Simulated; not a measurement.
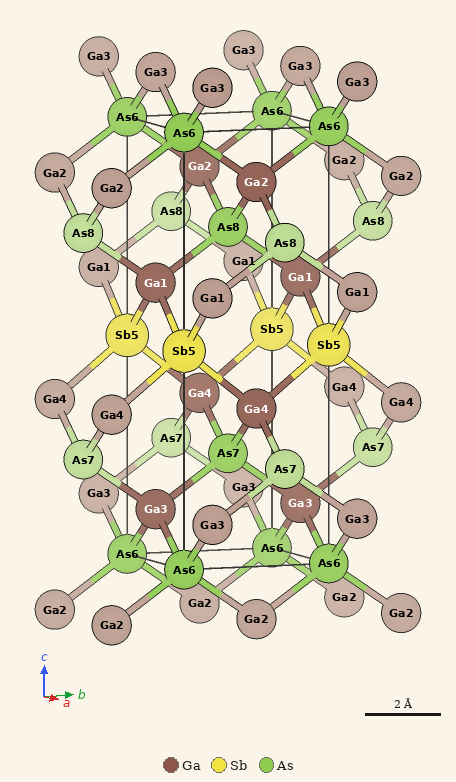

Figure 1. The structure as given in the input (ball-and-stick view of the cell of the calculation, seen slightly off an axis; neighbours outside the cell are drawn fainter; atoms are numbered from 1 in the order of the input). An atom can appear more than once, as a periodic image. Near neighbours in the periodic cell (some may lie outside the picture): Ga has 2 As at 2.51 Å and 2 Sb at 2.63 Å; Ga has 4 As at 2.51 Å; Sb has 4 Ga at 2.63 Å; As has 4 Ga at 2.51 Å.

**Geometry relaxation, with input and output: Ga$_{4}$SbAs$_{3}$ (part 1 of 2)**

System: Ga$_{4}$SbAs$_{3}$ (8 atoms in the cell).
Method: DFT PBE, scalar-relativistic, plane waves, PAW, no spin polarisation.

The structure was made by a generator, so it may or may not be a known phase. Figures and captions count atoms from 1; the log counts them from 0 in places.

### Input file
```yaml
crystal:
  lattice:
    - [4.1484388, 0.0, 0.0]
    - [0.0, 4.1484388, 0.0]
    - [0.0, 0.0, 11.7292885]
  atoms:
    - { symbol: Ga, position: [0.5, 0.0, 0.638531] }
    - { symbol: Ga, position: [0.0, 0.5, 0.879645] }
    - { symbol: Ga, position: [0.5, 0.0, 0.120355] }
    - { symbol: Ga, position: [0.0, 0.5, 0.361469] }
    - { symbol: Sb, position: [0.0, 0.0, 0.5] }
    - { symbol: As, position: [0.0, 0.0, 0.0] }
    - { symbol: As, position: [0.5, 0.5, 0.240965] }
    - { symbol: As, position: [0.5, 0.5, 0.759035] }
basis:
  ecutwfc: 420
kpoints:
  mp_grid: { grid: [10, 10, 4] }
hamiltonian:
  xc: pbe
scf:
  occupations: { method: fermi_dirac, width: 0.15 }
output:
  forces: true
  stress: true
  eigenvalues: true
relax:
  adjacent_minimum: "off"
  f_tol: 0.001
  max_steps: 60
  cell: { stress_tol: 0.01 }
```

Hardware: 4 threads of Intel Xeon (Sapphire Rapids), 64 GiB of memory available, shared host.

Run as:
```bash
dft run input.yaml --threads 4 --pin off --max-ram 8192MiB --backend cpu --events-out ev --progress --plain --runs-dir out
```

### Output
```
band count auto-derived: 70 (N_el = 112.0; filled up to band 56; 68 by the electrons, moments and atoms)
Engine: dft, x86_64-unknown-linux-gnu
Pseudopotentials: kind: paw
Pseudopotential: Ga, paw, valence charge 13, recommended cutoff 420 eV (normal), Ga.paw
Pseudopotential: Sb, paw, valence charge 15, recommended cutoff 420 eV (normal), Sb.paw
Pseudopotential: As, paw, valence charge 15, recommended cutoff 420 eV (normal), As.paw
Functional definition: PBE
  parameter kappa = 0.804
  parameter beta = 0.06672455060314922
  exchange = pbe_x(kappa = kappa, mu = beta*pi^2/3)
  correlation = pbe_c(beta = beta)
Crystal: 8 atoms, lattice volume = 201.856 Å³
Basis set: ecut = 420 eV, 3911 PW (Γ), exchange–correlation on 60×60×160 points (8 copies of the dense FFT grid, shifted against one another)
Bands: 70, of which v1, the nominal top of the filled ones, is band 56 counted from 1 (55 counted from 0)
Symmetry: 8 space group operations
Space group: P-4m2 (ITA 115), of the structure as read, at distance tolerance 5.9e-5 Å
k-points: 63 of 400 (time reversal used)
Non-local potential: Ga, projectors of the file, l = 0: 2, l = 1: 2, l = 2: 3, l = 3: 1
Non-local potential: Sb, projectors of the file, l = 0: 2, l = 1: 2, l = 2: 2, l = 3: 2
Non-local potential: As, projectors of the file, l = 0: 2, l = 1: 2, l = 2: 3, l = 3: 1
PAW form: soft (Blöchl's): semilocal exchange-correlation on the pseudo side does not see the compensation charge
PAW one-centre angular grid: Ga, 590 points (default); XC on 64 Gauss nodes
PAW one-centre angular grid: Sb, 590 points (default); XC on 64 Gauss nodes
PAW one-centre angular grid: As, 590 points (default); XC on 64 Gauss nodes
Initial density: superposition of atomic densities (neutral atoms: chi_scale 0, normalization atom), corrected by the library's trained network
Initial wavefunctions: pseudopotential atomic-orbital guess
Functional: x = pbe(κ = 0.804, μ = 0.2195149727645171), c = pbe(β = 0.06672455060314922)
SCF iter   1: F=—  HF=-36187.263059 eV  |F-HF|=—  |Δ(HF+E_count)|=         —  Δρ=2.01e-3  dr2=1.73e-2  ethr=1.77e-3  ⟨swp⟩=6.6  Hψ=16450  notcnv=0  defer=2
preconditioner: auto → Resta (q_TF=auto, 2.473 Å⁻¹)  ε∞=3.3  [insulator: Δε(μ)=0.388 eV  Ē_g=14.615 eV  σ=0.150 eV  W_gap=0.54  n_scr=56 (ndim 8)  ℏωp=22.2 eV  f_vac=0.101  D(μ)=0.19/eV (n_scr^D=0)  ε∞_Penn≈3.3]
SCF iter   2: F=—  HF=-36187.255873 eV  |F-HF|=—  |Δ(HF+E_count)|=   7.19e-3  Δρ=1.10e-3  dr2=3.57e-3  ethr=1.55e-5  ⟨swp⟩=2.0  Hψ=6867  notcnv=0  defer=2
SCF iter   3: F=—  HF=-36187.255286 eV  |F-HF|=—  |Δ(HF+E_count)|=   5.87e-4  Δρ=4.85e-4  dr2=8.76e-4  ethr=3.19e-6  ⟨swp⟩=2.0  Hψ=6551  notcnv=0  defer=2
SCF iter   4: F=—  HF=-36187.255307 eV  |F-HF|=—  |Δ(HF+E_count)|=   2.08e-5  Δρ=1.81e-4  dr2=1.35e-4  ethr=7.82e-7  ⟨swp⟩=2.0  Hψ=6227  notcnv=0  defer=2
SCF iter   5: F=—  HF=-36187.255378 eV  |F-HF|=—  |Δ(HF+E_count)|=   7.08e-5  Δρ=7.56e-5  dr2=2.53e-5  ethr=1.21e-7  ⟨swp⟩=2.0  Hψ=5312  notcnv=0  defer=2
SCF iter   6: F=—  HF=-36187.255397 eV  |F-HF|=—  |Δ(HF+E_count)|=   1.90e-5  Δρ=3.07e-5  dr2=2.98e-6  ethr=2.26e-8  ⟨swp⟩=2.0  Hψ=6605  notcnv=0  defer=2
SCF iter   7: F=—  HF=-36187.255399 eV  |F-HF|=—  |Δ(HF+E_count)|=   2.23e-6  Δρ=1.00e-5  dr2=2.65e-7  ethr=2.66e-9  ⟨swp⟩=2.0  Hψ=6802  notcnv=0  defer=2
SCF iter   8: F=-36187.255400 eV  HF=-36187.255400 eV  |F-HF|=5.52e-9  |Δ(HF+E_count)|=   5.58e-7  Δρ=3.20e-6  dr2=2.20e-8  ethr=8.93e-11  ⟨swp⟩=8.6  Hψ=19548  notcnv=0
SCF 1 converged in 8 iterations: F = -36187.255400 eV  dr2 = 2.20e-8
  greatest PAW one-centre occupation: 0.999 electrons in one spin orbital (limit 2), on the As atom at site 7 (counted from 0), in its partial waves of l = 2
relax step   1: F+E_penalty+E_count = -36187.25539973 eV  Δ(F+E_penalty+E_count) = +0.000e0 eV  max|allowed force component| = 8.876e-3 eV/Å  Δτ_max = 0.0000 Å  P = +0.017 GPa  Ω = 201.856 Å³  (8 SCF iters, dr2 threshold 1.00e-7 eV, accepted)
Crystal: 8 atoms, lattice volume = 201.942 Å³
Initial density: handed on by an earlier stage of this run
Initial wavefunctions: those handed on with the density
iter 1 solved again at ethr=1.03e-8 eV; its pass at ethr=3.10e-3 eV (dr2=1.15e-5 eV) is discarded
SCF iter   1: F=—  HF=-36187.255388 eV  |F-HF|=—  |Δ(HF+E_count)|=         —  Δρ=1.38e-4  dr2=1.12e-5  ethr=1.03e-8  ⟨swp⟩=2.7  Hψ=18288  notcnv=0
preconditioner: auto → Resta (q_TF=auto, 2.473 Å⁻¹)  ε∞=3.3  [insulator: Δε(μ)=0.383 eV  Ē_g=14.600 eV  σ=0.150 eV  W_gap=0.53  n_scr=56 (ndim 8)  ℏωp=22.2 eV  f_vac=0.091  D(μ)=0.19/eV (n_scr^D=0)  ε∞_Penn≈3.3]
SCF iter   2: F=—  HF=-36187.255389 eV  |F-HF|=—  |Δ(HF+E_count)|=   1.54e-6  Δρ=6.92e-5  dr2=3.14e-6  ethr=9.98e-9  ⟨swp⟩=2.0  Hψ=4853  notcnv=0
SCF iter   3: F=—  HF=-36187.255389 eV  |F-HF|=—  |Δ(HF+E_count)|=   2.08e-7  Δρ=7.67e-6  dr2=1.72e-7  ethr=2.80e-9  ⟨swp⟩=2.3  Hψ=6531  notcnv=0
SCF iter   4: F=—  HF=-36187.255389 eV  |F-HF|=—  |Δ(HF+E_count)|=   2.28e-8  Δρ=4.55e-6  dr2=6.89e-8  ethr=1.53e-10  ⟨swp⟩=2.0  Hψ=7946  notcnv=0
SCF iter   5: F=—  HF=-36187.255389 eV  |F-HF|=—  |Δ(HF+E_count)|=   8.25e-9  Δρ=1.93e-6  dr2=1.18e-8  ethr=6.15e-11  ⟨swp⟩=2.0  Hψ=5932  notcnv=0
SCF iter   6: F=-36187.255389 eV  HF=-36187.255389 eV  |F-HF|=1.06e-9  |Δ(HF+E_count)|=   1.82e-9  Δρ=6.82e-7  dr2=1.71e-9  ethr=4.40e-12  ⟨swp⟩=4.1  Hψ=15398  notcnv=0
SCF 2 converged in 6 iterations: F = -36187.255389 eV  dr2 = 1.71e-9
  greatest PAW one-centre occupation: 0.999 electrons in one spin orbital (limit 2), on the As atom at site 6 (counted from 0), in its partial waves of l = 2
relax step   2: F+E_penalty+E_count = -36187.25538941 eV  Δ(F+E_penalty+E_count) = +1.033e-5 eV  max|allowed force component| = 7.337e-3 eV/Å  Δτ_max = 0.0019 Å  P = -0.008 GPa  Ω = 201.942 Å³  energy of the carried Pulay correction = -1.770e-5 eV  (6 SCF iters, dr2 threshold 4.92e-9 eV, accepted)
Crystal: 8 atoms, lattice volume = 201.915 Å³
iter 1 solved again at ethr=2.95e-9 eV; its pass at ethr=3.10e-3 eV (dr2=3.30e-6 eV) is discarded
SCF iter   1: F=—  HF=-36187.255403 eV  |F-HF|=—  |Δ(HF+E_count)|=         —  Δρ=7.36e-5  dr2=3.32e-6  ethr=2.95e-9  ⟨swp⟩=2.5  Hψ=17419  notcnv=0
preconditioner: auto → Resta (q_TF=auto, 2.473 Å⁻¹)  ε∞=3.3  [insulator: Δε(μ)=0.384 eV  Ē_g=14.601 eV  σ=0.150 eV  W_gap=0.53  n_scr=56 (ndim 8)  ℏωp=22.2 eV  f_vac=0.091  D(μ)=0.19/eV (n_scr^D=0)  ε∞_Penn≈3.3]
SCF iter   2: F=—  HF=-36187.255404 eV  |F-HF|=—  |Δ(HF+E_count)|=   6.50e-7  Δρ=3.70e-5  dr2=9.19e-7  ethr=2.95e-9  ⟨swp⟩=2.0  Hψ=4536  notcnv=0
SCF iter   3: F=—  HF=-36187.255404 eV  |F-HF|=—  |Δ(HF+E_count)|=   6.65e-8  Δρ=3.91e-6  dr2=4.79e-8  ethr=8.20e-10  ⟨swp⟩=2.9  Hψ=8401  notcnv=0
SCF iter   4: F=—  HF=-36187.255404 eV  |F-HF|=—  |Δ(HF+E_count)|=   2.34e-9  Δρ=2.31e-6  dr2=1.73e-8  ethr=4.28e-11  ⟨swp⟩=2.0  Hψ=7943  notcnv=0
SCF iter   5: F=-36187.255404 eV  HF=-36187.255404 eV  |F-HF|=2.41e-9  |Δ(HF+E_count)|=   2.44e-9  Δρ=9.52e-7  dr2=2.70e-9  ethr=3.00e-12  ⟨swp⟩=3.0  Hψ=16066  notcnv=0
SCF 3 converged in 5 iterations: F = -36187.255404 eV  dr2 = 2.70e-9
relax step   3: F+E_penalty+E_count = -36187.25540393 eV  Δ(F+E_penalty+E_count) = -1.452e-5 eV  max|allowed force component| = 2.609e-4 eV/Å  Δτ_max = 0.0010 Å  P = -0.000 GPa  Ω = 201.915 Å³  energy of the carried Pulay correction = -1.217e-5 eV  (5 SCF iters, dr2 threshold 3.36e-9 eV, accepted)
Initial wavefunctions: pseudopotential atomic-orbital guess (no wavefunctions were taken with the density)
iter 1 solved again at ethr=3.79e-7 eV; its pass at ethr=3.10e-3 eV (dr2=4.25e-4 eV) is discarded
SCF iter   1: F=—  HF=-36187.255404 eV  |F-HF|=—  |Δ(HF+E_count)|=         —  Δρ=1.63e-5  dr2=4.60e-8  ethr=3.79e-7  ⟨swp⟩=3.0  Hψ=25950  notcnv=0
eigensolver tolerance schedule: the retry pair's looser diagonalisation over-reported the residual by 9227.34 of it (diagonalisation noise at an unbounded share of the residual, at the tolerance the schedule requests for it); recorded, not acted on — ethr = c·dr2/N_el stays at c = 1.0e-1
preconditioner: auto → Resta (q_TF=auto, 2.473 Å⁻¹)  ε∞=3.3  [insulator: Δε(μ)=0.385 eV  Ē_g=14.601 eV  σ=0.150 eV  W_gap=0.53  n_scr=56 (ndim 8)  ℏωp=22.2 eV  f_vac=0.091  D(μ)=0.19/eV (n_scr^D=0)  ε∞_Penn≈3.3]
SCF iter   2: F=—  HF=-36187.255417 eV  |F-HF|=—  |Δ(HF+E_count)|=   1.30e-5  Δρ=8.71e-6  dr2=2.50e-8  ethr=4.11e-11  ⟨swp⟩=3.0  Hψ=10300  notcnv=0
SCF iter   3: F=—  HF=-36187.255419 eV  |F-HF|=—  |Δ(HF+E_count)|=   1.49e-6  Δρ=6.79e-6  dr2=7.00e-9  ethr=2.23e-11  ⟨swp⟩=2.0  Hψ=5748  notcnv=0
SCF iter   4: F=—  HF=-36187.255422 eV  |F-HF|=—  |Δ(HF+E_count)|=   3.19e-6  Δρ=1.32e-6  dr2=3.32e-10  ethr=6.25e-12  ⟨swp⟩=2.0  Hψ=6811  notcnv=0
SCF iter   5: F=—  HF=-36187.255422 eV  |F-HF|=—  |Δ(HF+E_count)|=   1.28e-7  Δρ=3.05e-7  dr2=2.14e-10  ethr=1.00e-12  ⟨swp⟩=2.0  Hψ=5082  notcnv=0
SCF iter   6: F=—  HF=-36187.255422 eV  |F-HF|=—  |Δ(HF+E_count)|=  1.75e-10  Δρ=1.98e-7  dr2=8.79e-11  ethr=1.00e-12  ⟨swp⟩=1.0  Hψ=4410  notcnv=0
SCF iter   7: F=—  HF=-36187.255422 eV  |F-HF|=—  |Δ(HF+E_count)|=  1.31e-10  Δρ=9.27e-8  dr2=1.92e-11  ethr=1.00e-12  ⟨swp⟩=1.0  Hψ=4410  notcnv=0
SCF iter   8: F=-36187.255422 eV  HF=-36187.255422 eV  |F-HF|=1.46e-11  |Δ(HF+E_count)|=  1.46e-11  Δρ=1.12e-8  dr2=4.74e-13  ethr=1.00e-12  ⟨swp⟩=5.1  Hψ=19258  notcnv=0
SCF 4 converged in 8 iterations: F = -36187.255422 eV  dr2 = 4.74e-13
relax step   4: F+E_penalty+E_count = -36187.25542207 eV  Δ(F+E_penalty+E_count) = -1.814e-5 eV  max|allowed force component| = 2.550e-4 eV/Å  Δτ_max = 0.0000 Å  P = -0.000 GPa  Ω = 201.915 Å³  stress off target by 1.24e-3 GPa  SCF on the basis re-selected at this cell (its energy is not comparable with the rows above)  (8 SCF iters)
```

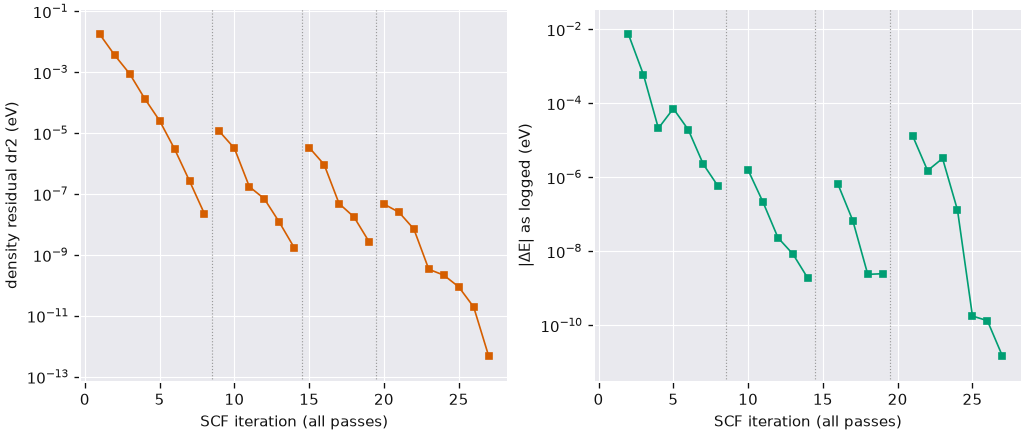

Figure 2. Convergence of the self-consistent field: density residual dr2 and size of the energy change against the SCF iteration. The dotted lines part the SCF passes of the relaxation: geometry steps, rejected trials and re-solves on a re-selected basis. The passes take 8, 6, 5 and 8 iterations.

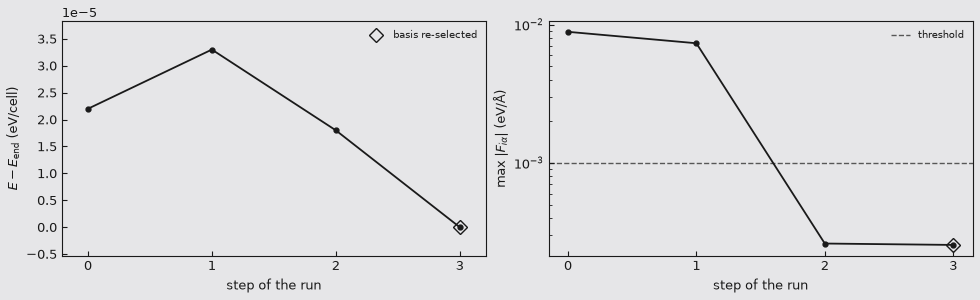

Figure 3. Progress of the relaxation, step by step (the first geometry is step 0 here and step 1 in the log). After 2 geometry steps the energy has fallen by next to nothing (0.0 meV per cell of the calculation). The largest force component goes from 0.0089 to 0.00026 eV/Å. Pressure: 0.02 GPa at the start and 0.00 GPa at the end. The atoms keep their places relative to the cell (all moves are under 0.005 Å). The space group stays P-4m2 (No. 115). A last SCF at the same geometry on a re-selected plane-wave basis shifts the energy by next to nothing (0.0 meV per cell of the calculation).

The PBE cell relaxation behind this (8 atoms in its input) took 88 s (wall time) on 4 threads of Intel Xeon Platinum 8488C (Sapphire Rapids). The machine was shared, so the time is rough. The program was a development build.
